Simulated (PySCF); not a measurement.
## Excited-state calculation, with input and output: CHN

- system: CHN, SMILES C#N
- method: TDDFT (CAM-B3LYP)/6-31G*, RKS (PySCF 2.14.0)

The geometry comes from this level: PBE0-D4/def2-TZVP.

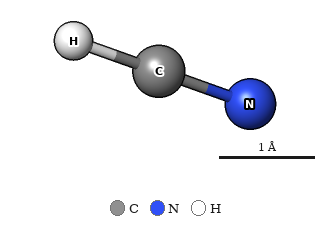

Figure 1. The structure (ball-and-stick view, seen at an oblique angle). Bond lengths as drawn: C–H 1.07 Å and C–N 1.15 Å.

## Key numbers

```tsv
quantity	value
outcome	converged
total energy	−93.371005 hartree
basis functions	30
HOMO	−11.58 eV
LUMO	2.28 eV
dipole moment	2.94 D
lowest excitation	8.02 eV
hardware	1 thread of Arm Neoverse V1, 24 GiB of memory available, shared host
wall time	8.4 s
peak memory	0.28 GiB
```

## Input (job.py)
```python
from pyscf import gto, dft, tdscf

mol = gto.Mole()
mol.atom = 'geometry.xyz'
mol.verbose = 3
mol.max_memory = 1860
mol.basis = '6-31g*'
mol.charge = 0
mol.build()

mf = dft.RKS(mol, xc='cam-b3lyp')
mf.grids.level = 4
mf.conv_tol = 1e-10
mf.kernel()
if not mf.converged:
    mf = mf.newton().run(mf.mo_coeff, mf.mo_occ)

e_final = mf.e_tot
print('Final energy', e_final)

td = mf.TDDFT()
td.nstates = 3
td.kernel()
td.analyze()
roots = td.e * 27.211386
osc = td.oscillator_strength()
print('state   eV      nm      f')
for i, (w, f) in enumerate(zip(roots, osc), 1):
    print('%3d %9.4f %8.1f %9.5f' % (i, w, 1239.842 / w, f))
```

## File geometry.xyz
```
3
CHN
C     -0.005600    -0.024400    -0.005600
N      0.252000     1.061000     0.255200
H     -0.246400    -1.036600    -0.249500
```

Launch command:
```bash
OMP_NUM_THREADS=1 python job.py
```

## What the program printed
```
converged SCF energy = -93.3710054752361
Final energy -93.37100547523615
Excitation energies (eV)
[8.01594157 8.44432219 8.44432222]

** Singlet excitation energies and oscillator strengths **
state   eV      nm      f
  1    8.0159    154.7   0.00000
  2    8.4443    146.8   0.00000
  3    8.4443    146.8   0.00000
```

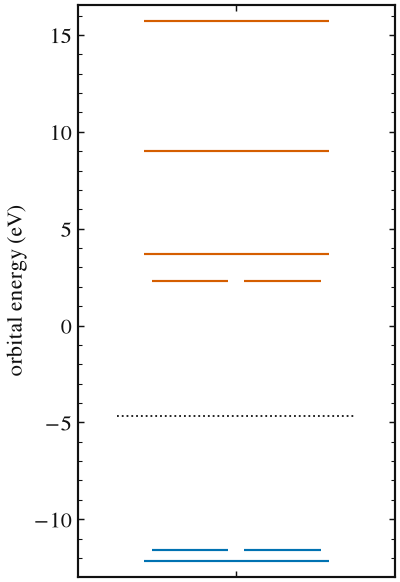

Figure 2. Orbital energies near the frontier; the dotted line parts filled from empty levels, and levels within 0.02 eV of each other stand side by side. Highest filled −11.58 eV, lowest empty 2.28 eV, 13.86 eV apart.
